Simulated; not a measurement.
**Run report: Ni, single-point calculation**

System: Ni (Fm-3m, 1 atom in the cell).
Method: DFT PBE, spin-orbit coupling, plane waves, PAW.

It belongs to a series of runs on one base structure; here: spin-orbit coupling, moments along z. Figures and captions count atoms from 1; the log counts them from 0 in places.

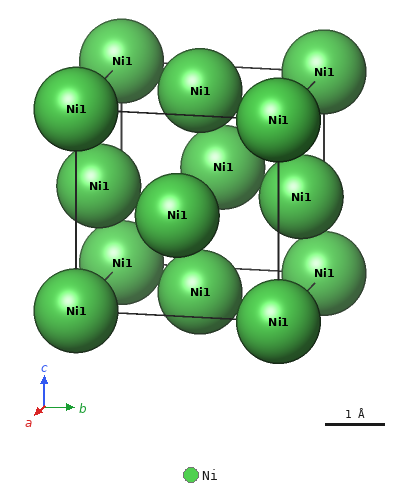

The structure (spheres-only view of the cell 4 times as large as that of the calculation, set on its symmetry axes, seen slightly off an axis; atoms are numbered from 1 in the order of the input).

## Input file
```yaml
crystal:
  lattice:
    - [0.0, 1.7600025826, 1.7600025826]
    - [1.7600025826, 0.0, 1.7600025826]
    - [1.7600025826, 1.7600025826, 0.0]
  atoms:
    - { symbol: Ni, position: [0.0, 0.0, 0.0], spin: 0.7, spin_axis: [0.0, 0.0, 1.0] }
basis:
  ecutwfc: 420
  ecutrho_ratio: 4
kpoints:
  mp_grid: { grid: [16, 16, 16] }
hamiltonian:
  xc: pbe
scf:
  occupations: { method: gaussian, width: 0.05 }
  lower_state_search: "off"
output:
  forces: true
  stress: true
  eigenvalues: true
  populations: true
magnetization:
  noncollinear: true
  spin_orbit: true
checkpoint:
  read: start.run
  write: ck
  compress: false
  write_wavefunctions: false
  write_every: 100000
```

Command:
```bash
dft run input.yaml --threads 8 --pin off --max-ram 15360MiB --backend cpu --events-out ev --progress --plain --runs-dir out
```

## The program's output
```
Warning: output.stress: scf.convergence.dr2_threshold = 1e-7 eV (the SCF's general default) is looser than the 1e-10 eV advised for a printed stress (1e-10 eV for each atom of the cell: 1). What an SCF threshold leaves in a stress goes as its square root, and in the free energy as the threshold itself, and one threshold admits the most on a small cell: of the crystals measured, under no hybrid functional and no lock of the moments, on runs that ended without the residual-converged pass, on stresses that held no estimate of that error, the worst erred by over 100 MPa in a component at 1e-7 eV an atom and by under 5 at 1e-10. Set scf.convergence.dr2_threshold to 1e-10 eV or tighter. The threshold is an SCF's pass mark: one that does not reach it within its budget of iterations ends unconverged, or closes short of it on a stop that the run arms, and scf.convergence.dr2_threshold's page says what that costs each kind of run
Warning: checkpoint.read: spin treatment differs: saved collinear, current noncollinear; the saved charge density seeds this run and the saved magnetisation is carried along the axis that this deck's starting moments share; the saved density holds an absolute magnetisation of 6.9e-1 μB; saved orbitals and DFT+U occupations are not carried; the saved PAW projector densities are carried along that axis
checkpoint.read: the saved state was converged on other pseudopotentials: Ni (saved Ni.paw, this run Ni.paw#standard-fr). This run starts from its density and magnetisation, put in terms of the run's own files where they differ, and converges on those files alone; saved orbitals are not used
Engine: dft, x86_64-unknown-linux-gnu
Pseudopotentials: kind: paw_fr
Pseudopotential: Ni, paw_fr, valence charge 18, recommended cutoff 420 eV (normal), Ni.paw#standard-fr
Functional definition: PBE
  parameter kappa = 0.804
  parameter beta = 0.06672455060314922
  exchange = pbe_x(kappa = kappa, mu = beta*pi^2/3)
  correlation = pbe_c(beta = beta)
Crystal: 1 atoms, lattice volume = 10.904 Å³
Basis set: ecut = 420 eV, 181 PW (Γ), exchange–correlation on 36×36×36 points (8 copies of the dense FFT grid, shifted against one another)
Bands: 26, of which v1, the nominal top of the filled ones, is band 18 counted from 1 (17 counted from 0)
Symmetry: 8 space group operations + 8 with time reversal
Magnetic group: BNS 139.537 (UNI 1197), of the structure as read, at distance tolerance 2.2e-5 Å
k-points: 349 of 4096 (time reversal used)
Projection manifold: j_resolved (fully-relativistic pseudo-atomic orbitals)
Non-local potential: Ni, projectors of the file, l = 0: 3, l = 1: 4, l = 2: 6, l = 3: 2
PAW form: soft (Blöchl's): semilocal exchange-correlation on the pseudo side does not see the compensation charge
PAW one-centre angular grid: Ni, 590 points (default); XC on 64 Gauss nodes
Initial density: read from a saved state, or passed on in memory by an earlier SCF of this step, an earlier step, the calling program or the single point that the run made first
Starting moments: Σ|m| = 0.7 μB on 1 of 1 site; this step starts from the density that it was given
Initial wavefunctions: pseudopotential atomic-orbital guess
Functional: x = pbe(κ = 0.804, μ = 0.2195149727645171), c = pbe(β = 0.06672455060314922)
iter 1 solved again at ethr=4.23e-6 eV; its pass at ethr=3.10e-3 eV (dr2=7.62e-4 eV) is discarded
SCF iter   1: F=—  HF=-5840.032738 eV  |F-HF|=—  |Δ(HF+E_count)|=         —  Δρ=5.57e-3  dr2=5.88e-4  dr2_m=3.57e-5  ethr=4.23e-6  |M|=6.00e-1 ∫|m|=6.91e-1 μB  |m|>n=0.0e0 m-floor=0.0e0 τ_xc=0.0e0 mc-row=0.0e0  β_m=0.30  ⟨swp⟩=2.1  Hψ=67155  notcnv=0
preconditioner: auto → none  [metal: Δε(μ)=0.000 eV  Ē_g=14.220 eV  σ=0.050 eV  W_gap=0.00  n_scr=0 (ndim 8)  ℏωp=35.6 eV  f_vac=0.000  D(μ)=1.67/eV (n_scr^D=26)]
SCF iter   2: F=—  HF=-5840.032399 eV  |F-HF|=—  |Δ(HF+E_count)|=   3.39e-4  Δρ=3.84e-3  dr2=2.48e-4  dr2_m=1.83e-5  ethr=3.27e-6  |M|=6.00e-1 ∫|m|=6.92e-1 μB  |m|>n=0.0e0 m-floor=0.0e0 τ_xc=5.0e-5 mc-row=0.0e0  β_m=0.53  ⟨swp⟩=2.0  Hψ=12483  notcnv=0
SCF iter   3: F=—  HF=-5840.032412 eV  |F-HF|=—  |Δ(HF+E_count)|=   1.32e-5  Δρ=7.85e-4  dr2=4.13e-5  dr2_m=1.19e-6  ethr=1.38e-6  |M|=6.00e-1 ∫|m|=6.92e-1 μB  |m|>n=0.0e0 m-floor=0.0e0 τ_xc=1.6e-4 mc-row=0.0e0  β_m=0.76  ⟨swp⟩=2.0  Hψ=16460  notcnv=0
SCF iter   4: F=—  HF=-5840.032463 eV  |F-HF|=—  |Δ(HF+E_count)|=   5.14e-5  Δρ=1.36e-3  dr2=9.34e-5  dr2_m=4.01e-7  ethr=2.29e-7  |M|=6.00e-1 ∫|m|=6.91e-1 μB  |m|>n=0.0e0 m-floor=0.0e0 τ_xc=1.9e-4 mc-row=0.0e0  β_m=0.76  ⟨swp⟩=2.0  Hψ=14753  notcnv=0
SCF iter   5: F=—  HF=-5840.032442 eV  |F-HF|=—  |Δ(HF+E_count)|=   2.08e-5  Δρ=1.87e-5  dr2=6.01e-9  dr2_m=1.85e-8  ethr=2.29e-7  |M|=6.00e-1 ∫|m|=6.92e-1 μB  |m|>n=0.0e0 m-floor=0.0e0 τ_xc=2.1e-4 mc-row=0.0e0  β_m=0.88  ⟨swp⟩=2.1  Hψ=12794  notcnv=0
SCF iter   6: F=-5840.032443 eV  HF=-5840.032443 eV  |F-HF|=6.75e-10  |Δ(HF+E_count)|=   4.90e-8  Δρ=5.14e-6  dr2=1.45e-9  dr2_m=1.50e-9  ethr=3.34e-11  |M|=6.00e-1 ∫|m|=6.92e-1 μB  |m|>n=0.0e0 m-floor=0.0e0 τ_xc=2.2e-4 mc-row=0.0e0  ⟨swp⟩=2.8  Hψ=34527  notcnv=0
SCF 1 converged in 6 iterations: F = -5840.032443 eV  dr2 = 1.45e-9
  greatest PAW one-centre occupation: 1.000 electrons in one spin orbital (limit 2), on the Ni atom at site 0 (counted from 0), in its partial waves of l = 1
SCF converged after 6 iterations
Magnetization: |M| = 0.6003 μB,  M = (-0.0000, -0.0000, +0.6003) μB
Absolute magnetization: 0.6925 μB (∫|m|, with the PAW one-centre terms)
  site 0: m = (-0.0000, +0.0000, +0.6389) μB, |m| = 0.6389 μB  (R = 1.03 Å)
Free energy (F): -5840.032443 eV
Harris-Foulkes:  -5840.032443 eV  (|F-HF|=6.75e-10)
Internal energy: -5840.030364 eV  (E = F + TS)
E sigma→0 (E₀):  -5840.031403 eV
Entropy (-TS):   -0.002079 eV (-2.079 meV/atom)
Fermi energy:    18.154239 eV
--- Per-component energies (eV) ---
  E_band       = -285.138617
  E_kinetic    = 282.093696
  E_local      = -3440.597791  (includes V_loc(G=0)·N_el)
  E_nonlocal   = 635.330545
  E_hartree    = 1436.180901
  E_xc         = -84.782859
  E_vxc        = -109.325916  (∫ρ·V_xc dr)
  E_paw        = -1629.821573  (= ΣΔE_a)
  E_vpaw       = -524.998690  (= ΣTr[D̂ρ^β])
  E_aug_tail   = 0.000591  (compensation charges beyond the density's cutoff)
  E_ewald      = -3038.433873
  E_smearing   = -0.002079  (= −TS)
  E_closure    = -0.000000  (closes the sum)
  Σ components = -5840.032443   (vs F -5840.032443, Δ=0.00e0)
--- Forces (eV/Å), atoms counted from 1 ---
  atom   1  Ni     0.00000000     0.00000000     0.00000000
  max |Σ_I F_I| component: 1.52e-18 eV/Å
--- Stress (GPa, compression-positive) ---
       -0.475584      -0.000000       0.000000
        0.000000      -0.475584      -0.000000
        0.000000       0.000000      -0.487599
  P = ⅓ Tr σ = -0.4796 GPa (-4.796 kbar)
--- Band table (eV; the first three rows and the last of 349) ---
  k-point 0: bands = ["-85.5089", "-84.7036", "-47.0552", "-46.8040", "-45.0536", "-44.7228", "-44.4746", "-44.2678", "8.9814", "9.0258", "15.6441", "15.6826", "15.7325", "16.3608", "16.4304", "16.4730", "16.9050", "16.9163", "17.4553", "17.4594", "41.4407", "41.6054", "45.3995", "45.4044", "45.6103", "45.6184"]
  k-point 1: bands = ["-85.5077", "-84.7023", "-47.0585", "-46.8074", "-45.0573", "-44.7266", "-44.4785", "-44.2716", "9.1343", "9.1785", "15.6330", "15.6995", "15.7553", "16.3518", "16.4398", "16.4972", "16.8904", "16.9035", "17.4385", "17.4456", "40.9841", "41.0890", "43.7080", "43.7283", "45.1006", "45.1093"]
  k-point 2: bands = ["-85.5041", "-84.6986", "-47.0680", "-46.8170", "-45.0680", "-44.7373", "-44.4896", "-44.2821", "9.5853", "9.6282", "15.5405", "15.7727", "15.8417", "16.2507", "16.5012", "16.5860", "16.8569", "16.8841", "17.4046", "17.4286", "38.7363", "38.7718", "42.5452", "42.6556", "44.4075", "44.4359"]
  k-point 348: bands = ["-85.4647", "-84.6582", "-47.1549", "-46.9419", "-45.1383", "-44.8710", "-44.6655", "-44.3553", "13.4560", "13.7768", "13.9146", "14.5125", "17.5988", "17.6220", "17.7186", "18.2024", "18.4709", "18.5831", "20.4265", "20.4795", "27.2711", "27.5053", "32.7523", "32.7534", "32.9448", "32.9455"]
--- Löwdin populations: 1 site ---
  site symbol       q [e]
     0     Ni     17.7782
  spilling = 0.012320 (of n_electrons = 18.000000)
```

## File populations.tsv
```
# site	symbol	l	j	q
# orbitals = lowdin
# n_electrons = 18.000000
# spilling = 0.012320
0	Ni	0_3S	0.5	1.996089
0	Ni	0_4S	0.5	0.952085
0	Ni	1_3P	0.5	1.999421
0	Ni	1_3P	1.5	3.998696
0	Ni	2_3D	1.5	3.580469
0	Ni	2_3D	2.5	5.251474
```

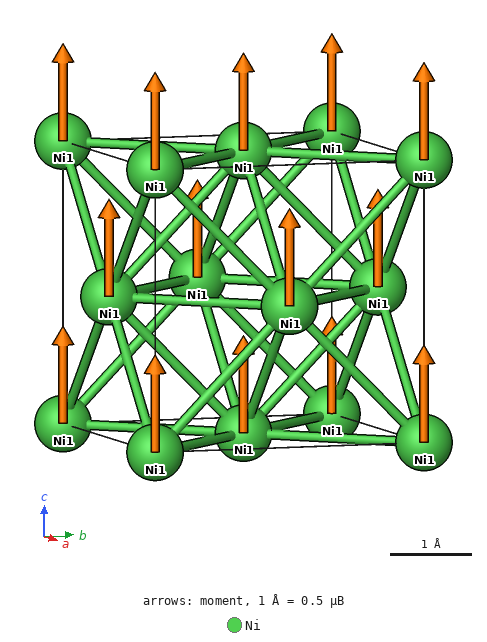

Magnetic moments of the sites as orange arrows (ball-and-stick view of the cell 4 times as large as that of the calculation, set on its symmetry axes, seen slightly off an axis; atoms are numbered from 1 in the order of the input); small moments hardly show. Site moments: Ni1 (0.61 μB). They are counted near the atoms and needn't add up to the moment of the cell.

## Summary

```tsv
quantity	value
outcome	converged
space group (tolerance 0.01 Å)	Fm-3m (225)
electrons treated	18
free energy	−5840.0324 eV
Fermi energy	18.154 eV
gap on the k-point mesh	none (metallic)
net moment of the cell	0.60 μB
integrated absolute moment	0.69 μB
pressure	−0.48 GPa
largest force (length of the vector)	under 0.001 eV/Å
hardware	8 threads of Intel Xeon @ 2.50GHz (Skylake/Cascade Lake), 64 GiB of memory available, shared host
wall time	4 s (CPU time 26 s)
peak memory	0.67 GiB
```

## Notes

Warnings of the run: the SCF threshold is looser than advised for the printed stress.
